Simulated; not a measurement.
System: MoS₂, space group P6_3/mmc (No. 194) (cell built by us, not taken from a database).

The given structure:
```xyz
6
Lattice="3.1730 0.0000 0.0000 -1.5865 2.7479 0.0000 0.0000 0.0000 12.3115" Properties=species:S:1:pos:R:3 pbc="T T T"
Mo    0.0000    1.8319    3.0779
Mo    1.5865    0.9160    9.2337
S     1.5865    0.9160    4.6324
S     1.5865    0.9160    1.5234
S     0.0000    1.8319   10.7881
S     0.0000    1.8319    7.6792
```

Calculation: Born effective charges by linear response at the zone centre, in units of the proton charge, Cartesian axes of the given cell; DFT, r2SCAN, plane waves, PAW. Level: r2SCAN, no spin polarisation.

| setting | value |
| --- | --- |
| periodic directions | 3 |
| potentials | PAW |
| wave cutoff | 500 eV |
| k mesh | 9×9×2 |

Predict the mean Born effective charge of each atom. The cases: Mo 1; Mo 2; S 1; S 2; S 3; S 4.

Mo 1 and Mo 2 share the largest size, 0.76 e, and the charges add up to 0.00 e. Mo 1 and Mo 2 are equally anisotropic; for Mo 1: its diagonal components run from −0.88 to −0.54 e.

```csv
atom,mean Born effective charge (e),Born charge xx (e),Born charge zz (e)
Mo 1,-0.76,-0.875,-0.543
Mo 2,-0.76,-0.875,-0.543
S 1,0.38,0.438,0.271
S 2,0.38,0.438,0.271
S 3,0.38,0.438,0.271
S 4,0.38,0.438,0.271
```

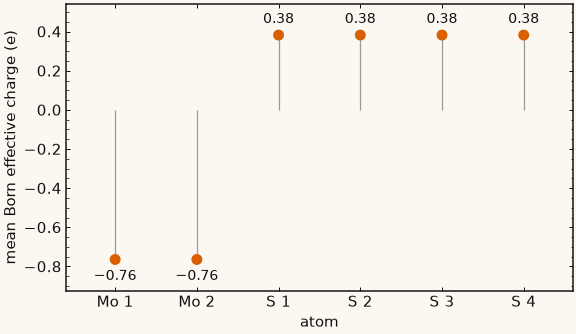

Limits of the calculation: empty bands loosely converged; reference bands not vouched for.

The run behind this (6 atoms in its input) took 29 s of wall time on one NVIDIA H100 GPU, with 2 threads of AMD EPYC 7R13 (Zen 3). The host was shared, so the time is rough. The program was a development build.
